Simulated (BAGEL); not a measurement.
**CH5GeO (SMILES [CH3][GeH][OH]) at UHF/STO-3G (density fitting with qzvpp-jkfit)**

What is the vertical ionisation energy of CH5GeO at UHF/STO-3G (density fitting with qzvpp-jkfit)? 

Program for the calculation: BAGEL 1.2.2.

2 further runs of the same task are left out: 1 that didn't finish, 1 set aside as unsound or not needed.

## Step 1: The structure to begin with

The species is CH5GeO (8 atoms), meant as a doublet with charge 0. As SMILES, `[CH3][GeH][OH]`. The shape is that of a PBE0-D4/def2-TZVP optimisation. This is one conformer, not always the lowest.

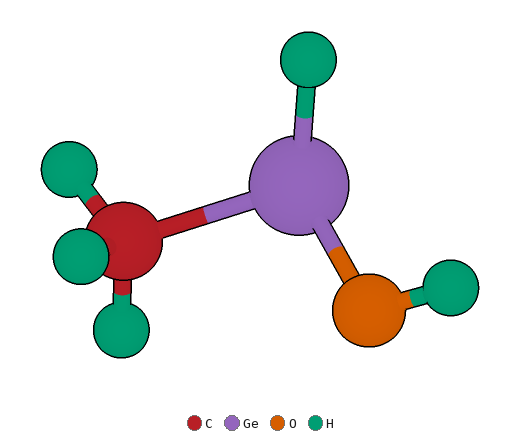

Viewed from a chosen angle; carbon red, germanium purple, oxygen orange, hydrogen teal.

## Step 2: A single-point energy at UHF/STO-3G (density fitting with qzvpp-jkfit)

input.json reads:

```json
{ "bagel": [

{
  "title": "molecule",
  "basis": "sto-3g",
  "df_basis": "qzvpp-jkfit",
  "angstrom": "true",
  "geometry": [
    { "atom": "C", "xyz": [   -0.669700,    0.837400,   -0.542800 ] },
    { "atom": "Ge", "xyz": [    0.882200,   -0.278900,   -0.139000 ] },
    { "atom": "O", "xyz": [    0.160100,   -1.768900,    0.546400 ] },
    { "atom": "H", "xyz": [   -0.349800,    1.807700,   -0.923500 ] },
    { "atom": "H", "xyz": [   -1.247600,    0.978300,    0.373300 ] },
    { "atom": "H", "xyz": [   -1.296000,    0.347300,   -1.287700 ] },
    { "atom": "H", "xyz": [    1.802100,    0.357700,    0.954000 ] },
    { "atom": "H", "xyz": [    0.810900,   -2.337900,    0.963600 ] }
  ]
},
{
  "title": "uhf",
  "nopen": 1
},
{
  "title": "print",
  "file": "orbitals.molden",
  "orbitals": "true"
}

]}
```

Started as:

```console
$ BAGEL_NUM_THREADS=1 BAGEL input.json > input.out
```

What it wrote:

```text
* using 1 threads per process

  ===============================================================
  ===============================================================

  *** Geometry ***

  { "atom" : "C", "xyz" : [     -1.265550,      1.582457,     -1.025743 ] },
  { "atom" : "Ge", "xyz" : [      1.667116,     -0.527045,     -0.262672 ] },
  { "atom" : "O", "xyz" : [      0.302545,     -3.342737,      1.032546 ] },
  { "atom" : "H", "xyz" : [     -0.661026,      3.416058,     -1.745162 ] },
  { "atom" : "H", "xyz" : [     -2.357622,      1.848719,      0.705435 ] },
  { "atom" : "H", "xyz" : [     -2.449085,      0.656302,     -2.433400 ] },
  { "atom" : "H", "xyz" : [      3.405475,      0.675955,      1.802799 ] },
  { "atom" : "H", "xyz" : [      1.532379,     -4.417991,      1.820940 ] },

  Number of auxiliary basis functions:      508

  Since a DF basis is specified, we compute 2- and 3-index integrals:
    o Being stored without compression. Storage requirement is 0.004 GB

  Number of basis functions:       33
  Number of electrons      :       51

    * METHOD: MOLECULE                             0.20

  *** Open-shell HF ***

  === Nuclear Repulsion ===
   196.6527064697

      * DIIS with orbital gradients will be used.

  === UHF iteration (sto-3g) ===
      0      -2165.81825831          0.02397950           0.05
      1      -2165.87497957          0.00793960           0.05
      2      -2165.88184968          0.00275478           0.05
      3      -2165.88277914          0.00081108           0.05
      4      -2165.88309451          0.00022587           0.05
      5      -2165.88314525          0.00005463           0.05
      6      -2165.88315046          0.00002052           0.05
      7      -2165.88315193          0.00001072           0.05
      8      -2165.88315260          0.00000452           0.05
      9      -2165.88315273          0.00000184           0.05
     10      -2165.88315275          0.00000093           0.05
     11      -2165.88315275          0.00000054           0.05
     12      -2165.88315275          0.00000020           0.05
     13      -2165.88315275          0.00000009           0.05
     14      -2165.88315275          0.00000005           0.05
     15      -2165.88315275          0.00000002           0.05
     16      -2165.88315275          0.00000001           0.05
    * SCF iteration converged.

    * S^2 (UHF) is 0.7532

    * Permanent dipole moment:
           (   -0.616228,    -0.083119,     0.149953) a.u.

    * METHOD: UHF                                  0.97

    * METHOD: PRINT                                0.00

  ===============================================================
```

It took 1.3 s on 1 thread of Arm Neoverse V1, shared host.

## Step 3: The singlet cation

job.json reads:

```json
{ "bagel" : [

{
  "title" : "molecule",
  "basis" : "sto-3g",
  "df_basis" : "qzvpp-jkfit",
  "angstrom" : true,
  "geometry" : [
    { "atom" : "C", "xyz" : [   -0.669700,    0.837400,   -0.542800 ] },
    { "atom" : "Ge", "xyz" : [    0.882200,   -0.278900,   -0.139000 ] },
    { "atom" : "O", "xyz" : [    0.160100,   -1.768900,    0.546400 ] },
    { "atom" : "H", "xyz" : [   -0.349800,    1.807700,   -0.923500 ] },
    { "atom" : "H", "xyz" : [   -1.247600,    0.978300,    0.373300 ] },
    { "atom" : "H", "xyz" : [   -1.296000,    0.347300,   -1.287700 ] },
    { "atom" : "H", "xyz" : [    1.802100,    0.357700,    0.954000 ] },
    { "atom" : "H", "xyz" : [    0.810900,   -2.337900,    0.963600 ] }
  ]
},
{ "title" : "hf", "charge" : 1 },
{ "title" : "print", "file" : "orbitals.molden", "orbitals" : true }

]}
```

Started as:

```console
$ BAGEL_NUM_THREADS=1 BAGEL job.json > job.out
```

What it wrote:

```text
* using 1 threads per process

  ===============================================================
  ===============================================================

  *** Geometry ***

  { "atom" : "C", "xyz" : [     -1.265550,      1.582457,     -1.025743 ] },
  { "atom" : "Ge", "xyz" : [      1.667116,     -0.527045,     -0.262672 ] },
  { "atom" : "O", "xyz" : [      0.302545,     -3.342737,      1.032546 ] },
  { "atom" : "H", "xyz" : [     -0.661026,      3.416058,     -1.745162 ] },
  { "atom" : "H", "xyz" : [     -2.357622,      1.848719,      0.705435 ] },
  { "atom" : "H", "xyz" : [     -2.449085,      0.656302,     -2.433400 ] },
  { "atom" : "H", "xyz" : [      3.405475,      0.675955,      1.802799 ] },
  { "atom" : "H", "xyz" : [      1.532379,     -4.417991,      1.820940 ] },

  Number of auxiliary basis functions:      508

  Since a DF basis is specified, we compute 2- and 3-index integrals:
    o Being stored without compression. Storage requirement is 0.004 GB

  Number of basis functions:       33
  Number of electrons      :       51

    * METHOD: MOLECULE                             0.20

  *** RHF ***

  === Nuclear Repulsion ===
   196.6527064697

      * DIIS with orbital gradients will be used.

  === RHF iteration (sto-3g) ===
      0      -2165.60852603          0.01363335           0.03
      1      -2165.65874193          0.00955888           0.02
      2      -2165.68333600          0.00119115           0.02
      3      -2165.68438548          0.00036587           0.02
      4      -2165.68451726          0.00017629           0.02
      5      -2165.68455488          0.00006866           0.02
      6      -2165.68456106          0.00002180           0.02
      7      -2165.68456167          0.00000790           0.02
      8      -2165.68456172          0.00000413           0.02
      9      -2165.68456173          0.00000192           0.02
     10      -2165.68456174          0.00000058           0.02
     11      -2165.68456174          0.00000023           0.02
     12      -2165.68456174          0.00000010           0.02
     13      -2165.68456174          0.00000004           0.02
     14      -2165.68456174          0.00000002           0.02
     15      -2165.68456174          0.00000001           0.02
     16      -2165.68456174          0.00000000           0.02
    * SCF iteration converged.

    * Permanent dipole moment:
           (   -1.069960,     0.025797,     0.260275) a.u.

    * METHOD: HF                                   0.53

    * METHOD: PRINT                                0.00

  ===============================================================
```

Wall time 0.87 s (1 thread of Arm Neoverse V1, shared host).

## Step 4: Outcome

At UHF/STO-3G (density fitting with qzvpp-jkfit):

| quantity | value |
| --- | --- |
| doublet CH5GeO: total energy | -2165.88315 Eh |
| doublet CH5GeO: dipole moment | 1.63 D |
| doublet CH5GeO: ⟨S²⟩ | 0.753 |
| singlet cation: total energy | -2165.68456 Eh |
| singlet cation: HOMO energy | -16.89 eV |
| singlet cation: LUMO energy | -4.73 eV |
| singlet cation: HOMO–LUMO gap | 12.16 eV |
| vertical ionisation energy (to the singlet cation) | 5.404 eV |

In words: The vertical ionisation energy comes to 5.40 eV (521 kJ/mol). Only the singlet of the ionised species was computed; a triplet could lie lower. In a minimal basis such a difference can be off by several eV, whatever the method.
